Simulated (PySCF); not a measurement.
# NMR shielding calculation, with input and output: C5H7F2N

The run: NMR shielding calculation of C5H7F2N, SMILES FCC1=C(F)CNC1. Method and program: GIAO PBE0/pcseg-1 NMR shielding, non-relativistic, gas phase (PySCF 2.14.0).

Some settings of this run were made unusual or wrong on purpose. The geometry comes from this level: GFN2-xTB. Figures and captions count atoms from 1; the log counts them from 0 in places.

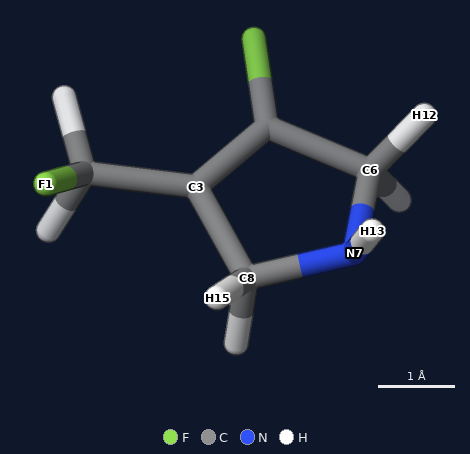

Figure 1. The structure as given in the input (stick view, seen at a tilt; atoms are numbered from 1 in the order of the input). Bond lengths as drawn: C–C 1.33 to 1.51 Å, C–F 1.34 to 1.38 Å, C–H 1.09 to 1.10 Å, C–N 1.46 to 1.47 Å and H–N 1.01 Å.

**The input**
```
{"job": {"kind": "nmr", "xc": "PBE0", "basis": "pcseg-1", "pop": false, "grid": 0, "scf": {"max_cycle": 91}}, "charge": 0, "multiplicity": 1}
F     -2.659522    -0.085364     0.923480
C     -2.015540     0.443996    -0.174050
C     -0.553092     0.175439    -0.102780
C      0.458883     1.025075    -0.211349
F      0.383099     2.345362    -0.426356
C      1.790707     0.332723    -0.114981
N      1.450756    -1.005300     0.368904
C      0.024791    -1.208404     0.092597
H     -2.223060     1.518361    -0.183070
H     -2.463419    -0.036622    -1.052852
H      2.248142     0.254339    -1.110400
H      2.492186     0.849736     0.541434
H      1.611137    -1.054916     1.368962
H     -0.078159    -1.788045    -0.834621
H     -0.471324    -1.758392     0.893169
```

The first line tells a small driver script what to run in PySCF; the rest is the geometry in Å.

Run on 1 CPU thread, shared host.

Launched with:
```bash
OMP_NUM_THREADS=1 python <driver script> task.json out
```

**Log**
```
final grid: 13008 points
cycle   1  E = -448.4442834124  dE =  1.199e+00  |g| = 5.530e-01  |ddm| = 3.969e+00
cycle   2  E = -448.4029657078  dE =  4.132e-02  |g| = 7.467e-01  |ddm| = 1.176e+00
cycle   3  E = -448.5014316096  dE = -9.847e-02  |g| = 7.078e-02  |ddm| = 6.967e-01
cycle   4  E = -448.5022961480  dE = -8.645e-04  |g| = 3.640e-02  |ddm| = 1.147e-01
cycle   5  E = -448.5026019520  dE = -3.058e-04  |g| = 9.749e-03  |ddm| = 4.889e-02
cycle   6  E = -448.5026204435  dE = -1.849e-05  |g| = 4.059e-03  |ddm| = 1.308e-02
cycle   7  E = -448.5026242663  dE = -3.823e-06  |g| = 4.339e-04  |ddm| = 4.268e-03
cycle   8  E = -448.5026242996  dE = -3.333e-08  |g| = 1.974e-04  |ddm| = 6.188e-04
cycle   9  E = -448.5026243066  dE = -6.999e-09  |g| = 5.212e-05  |ddm| = 2.482e-04
cycle  10  E = -448.5026243071  dE = -5.120e-10  |g| = 1.135e-05  |ddm| = 5.891e-05
converged SCF energy = -448.5026243071

GIAO shielding tensors (ppm)
atom      isotropic    diamagn.    paramagn.     s11        s22        s33       span
  0 F      425.546     471.881     -46.335    398.856    421.955    455.826     56.970
  1 C      118.342     235.581    -117.240     81.287     97.375    176.364     95.077
  2 C       72.045     267.451    -195.406    -15.025     85.316    145.843    160.869
  3 C       26.628     251.609    -224.980    -51.167     58.307     72.745    123.912
  4 F      319.761     475.095    -155.334    204.109    289.779    465.395    261.286
  5 C      141.124     246.555    -105.431    107.160    143.655    172.556     65.395
  6 N      235.908     322.299     -86.391    190.678    247.831    269.216     78.538
  7 C      140.772     241.470    -100.698    103.223    143.303    175.791     72.568
  8 H       26.110      27.411      -1.300     21.417     27.159     29.755      8.339
  9 H       26.712      26.881      -0.170     22.556     26.933     30.646      8.090
 10 H       27.751      28.194      -0.443     23.205     26.570     33.479     10.275
 11 H       28.165      28.835      -0.671     24.655     26.579     33.260      8.605
 12 H       30.796      33.318      -2.523     22.082     29.519     40.786     18.704
 13 H       27.769      28.609      -0.840     22.913     27.088     33.305     10.392
 14 H       27.777      29.415      -1.638     23.603     27.363     32.363      8.760
```

**What the run reported**

- outcome: converged
- total energy: −448.502624 hartree
- HOMO: −6.85 eV
- LUMO: 0.20 eV
- dipole moment: 0.80 D
- isotropic shielding, F: 319.8 to 425.5 ppm
- isotropic shielding, C: 26.6 to 141.1 ppm
- isotropic shielding, N: 235.9 ppm
- isotropic shielding, H: 26.1 to 30.8 ppm
- wall time: 7.1 s
- peak memory: 0.77 GiB

**Diagnosis**

Some settings of this run were drawn to be unusual or wrong; see grid = 0. It converged; results that depend on the unusual settings are not reference values.

Hardware used: one thread of Arm Neoverse V1. The machine was shared with other jobs.
